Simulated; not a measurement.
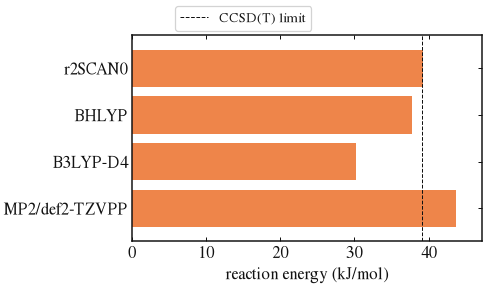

Electronic reaction energy of BAsH₃F (FB[AsH2]) + SiHCl₃ (Cl[SiH](Cl)Cl) → BSiHCl₃F (FB[Si](Cl)(Cl)Cl) + AsH₃ ([AsH3]) (SMILES in brackets) at several levels (functionals in def2-TZVPP unless a basis is named), isolated molecules at PBE0-D4 triple-zeta geometries, minima by their frequencies, no zero-point or thermal terms. The line is frozen-core CCSD(T) at the basis limit (MP2 extrapolated from triple and quadruple zeta, plus CCSD(T) less MP2 in a smaller set). No dispersion term is added to r2SCAN0 and BHLYP. The distance of MP2/def2-TZVPP to the limit includes basis error.

### What do zero-point energy and temperature add?

Zero-point change −4.7 kJ/mol; at 298.15 K and 1 bar the CCSD(T) limit plus thermal terms gives an enthalpy of reaction of 37.7 and a free energy of 35.3 kJ/mol (harmonic PBE0-D4 modes, ideal gas).

### What range do the values span, the line included?

From 30.2 kJ/mol (B3LYP-D4) to 43.7 kJ/mol (MP2/def2-TZVPP).

Caveats: no scalar relativity up to krypton; outer-core shells are correlated without core-valence functions, which makes the correlated values less sure.
